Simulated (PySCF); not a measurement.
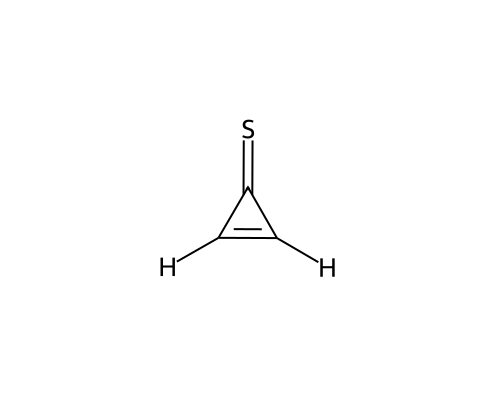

Structural formula above. Computed geometry: PBE0-D3(BJ)/def2-SVP optimisation. No frequency run is at hand to confirm it as a minimum.

What does the molecule look like in three dimensions?

Formula C3H2S. SMILES: `S=c1cc1`. Independent rings (smallest set): 1 of 3 members, 1 of them aromatic. This geometry has C2v symmetry. All atoms lie on one plane.

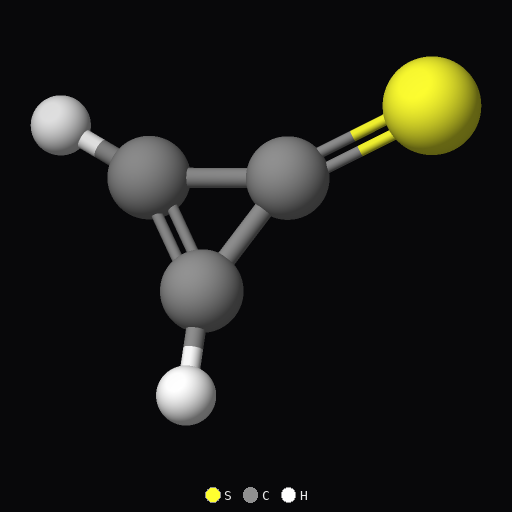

Run time: the PBE0-D3(BJ)/def2-SVP geometry optimisation behind this (6 atoms in its input) needed 3.5 s (wall time) on one thread of Arm Neoverse V2, with a peak memory of 0.29 GiB. The host was shared, so the time is rough.
